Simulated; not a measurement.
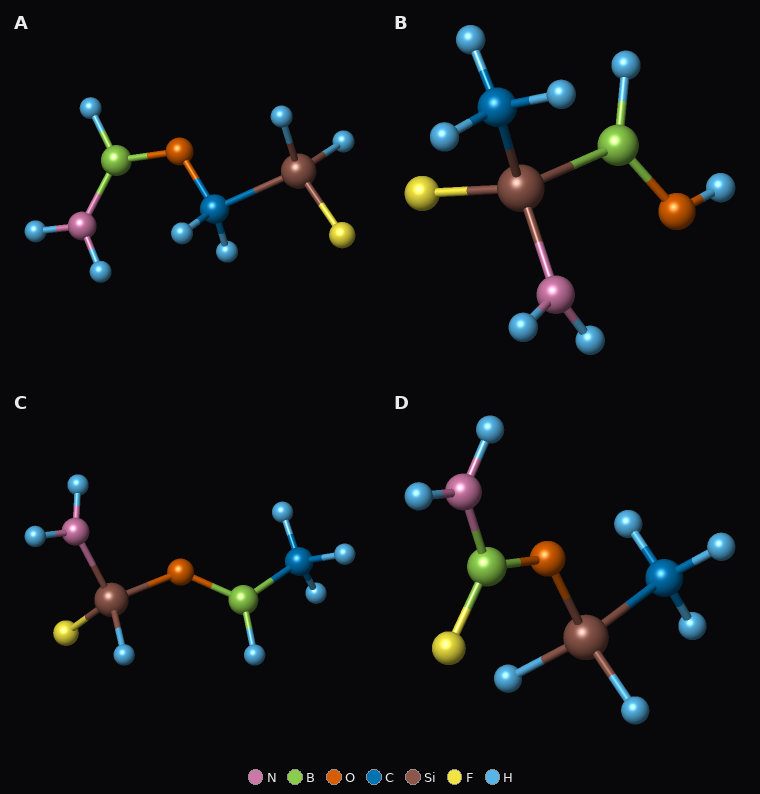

```sh
dft run in.yaml --threads 2 --pin off --events-out ev --progress --plain --max-ram 22528MiB --backend cuda --devices 0, --max-vram 18GiB
```

```yaml
crystal:
  periodic: [false, false, false]
  atoms:
    - {symbol: C, position_ang: [-1.116512, -1.448861, 0.604036]}
    - {symbol: Si, position_ang: [0.029567, -0.356645, -0.373247]}
    - {symbol: N, position_ang: [1.628923, -0.595005, 0.166939]}
    - {symbol: F, position_ang: [-0.187343, -0.801241, -1.917893]}
    - {symbol: B, position_ang: [-0.352788, 1.636000, -0.319189]}
    - {symbol: O, position_ang: [0.711007, 2.472635, -0.261659]}
    - {symbol: H, position_ang: [-0.820419, -2.498329, 0.516249]}
    - {symbol: H, position_ang: [-2.142108, -1.363787, 0.237527]}
    - {symbol: H, position_ang: [-1.105395, -1.182152, 1.663303]}
    - {symbol: H, position_ang: [2.338833, 0.091706, -0.028519]}
    - {symbol: H, position_ang: [2.023913, -1.505552, 0.334893]}
    - {symbol: H, position_ang: [-1.461266, 2.111844, -0.348926]}
    - {symbol: H, position_ang: [0.474188, 3.404688, -0.258615]}
basis:
  gaussian: {orbitals: def2-TZVPP}
hamiltonian: {xc: pbe, dispersion: d4}
output: {forces: true, orbitals: {seedname: orbitals}}
```

> Which panel shows the molecule in this file?

B. The file holds CH7BFNOSi, `C[Si@@](N)(F)BO`.

Cost: 4 timed runs behind this (inputs of 13 atoms) took 1.8 to 60 s of wall time each, on 2 threads of AMD EPYC 7R13, plus one NVIDIA H100 GPU for 2 of the runs. The hosts and some GPUs were shared, so the times are rough. The program was a development build.
